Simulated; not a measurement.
**C4H4Ge: density, localisation and related maps**

```xyz
9

C     0.1498   -3.1552   -0.8671
C    -0.2339   -2.1722   -1.4704
C    -2.6809   -0.4135   -2.1579
C    -3.8762   -0.2619   -1.9978
Ge   -0.8129   -0.6331   -2.4201
H     0.4852   -4.0259   -0.3316
H    -0.5327   -0.8278   -3.9148
H    -0.0793    0.5996   -1.8789
H    -4.9342   -0.1309   -1.8539
```

Geometry: PBE0-D4/def2-SVP.

All numbers below come from isolated molecule in a Gaussian basis; Kohn-Sham density functional theory, functional PBE0.

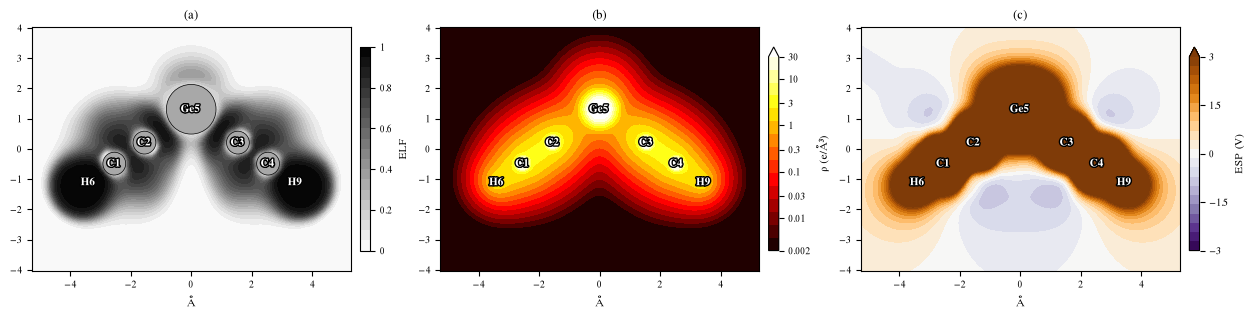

Figure 1. (a) ELF; (b) electron density; (c) electrostatic potential on the plane of atoms C2, Ge5 and C3. Grey discs cover the atomic cores in the ELF map.

Question: Interpret the plot.

Answer: The section cuts through C, Ge and H sites.
C–C (1.22 Å): ρ is about 2.8 e/Å³ halfway; the ELF peaks at about 0.85 between the atoms; a short, multiple covalent bond.
C–Ge (1.90 Å): ρ is about 0.91 e/Å³ halfway; the ELF peaks at about 0.95 in the valence shell of C, 0.7 Å from its nucleus, and is about 0.60 at the midpoint.
C–H (1.08 Å): the density is about 2.1 e/Å³ at the midpoint; the ELF climbs to about 1 towards the hydrogen, as it does in any bond to H; a covalent bond by its length.
In this plane, outside the dense part of the molecule, the potential is most negative (−1.0 V) near C2 and C3.

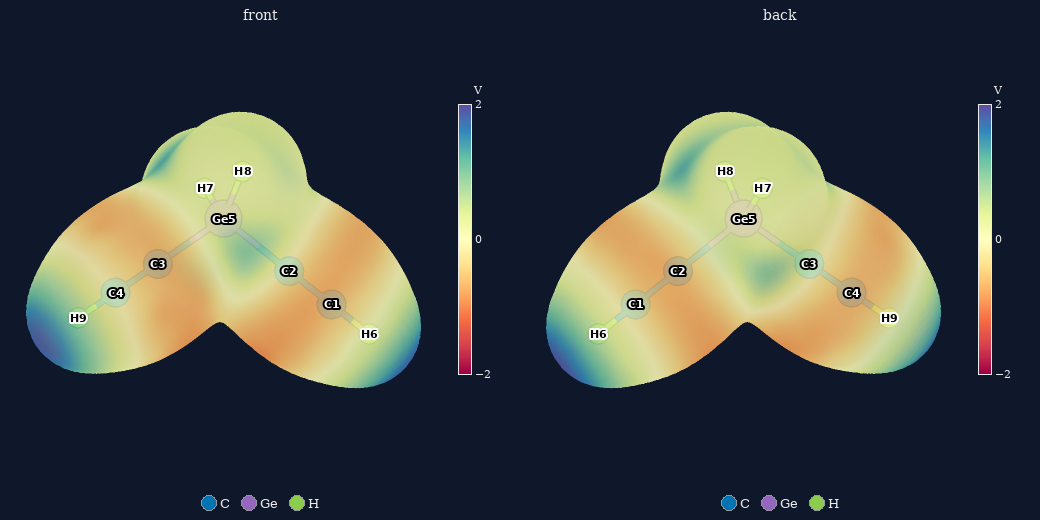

Figure 2. The electrostatic potential painted on the density surface at 0.002 e/bohr³, seen from the front and from behind; red is negative and blue positive.

Question: Which sites attract a positive test charge, and which a negative one?

Answer: A positive charge is drawn to the negative regions and a negative charge to the positive ones. The most negative region (about −0.9 V) lies over C1, C2, C3 and C4, the most positive (about +1.9 V) over H6 and H9.

Question: What dipole moment does the calculation give?

Answer: Its dipole moment is 0.16 D.

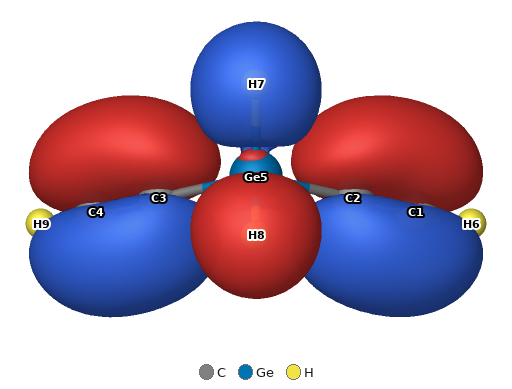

Figure 3. The HOMO at ±0.06 Å⁻³ᐟ² (blue and red are the two phases), seen from one side.

Question: Describe this orbital and give its energy.

Answer: Its weight (Hirshfeld) is mainly on C1 (about 20 %), C4 (about 20 %), C2 (about 20 %), C3 (about 20 %) and Ge5 (about 10 %). Its energy is −8.14 eV.

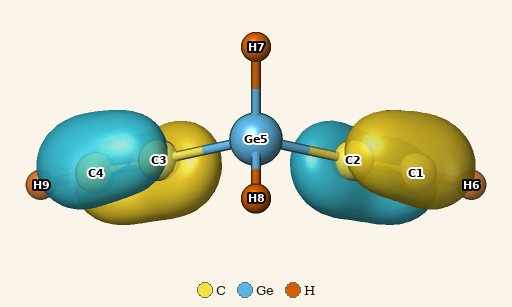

Figure 4. The HOMO−1 at ±0.15 Å⁻³ᐟ² (yellow and cyan are the two phases), seen from one side.

Question: Describe this orbital and give its energy.

Answer: Its weight (Hirshfeld) is mainly on C1 (about 25 %), C4 (about 25 %), C2 (about 25 %) and C3 (about 25 %). Its energy is −8.23 eV.

Run time: the run behind this (9 atoms in its input) took 9.6 s (wall time) on 2 threads of Arm Neoverse V2. Command: `dft run input.yaml --threads 2 --pin off --max-ram 5220MiB --events-out events.jsonl --progress --plain --runs-dir runs`. The host was shared, and the program was a development build.
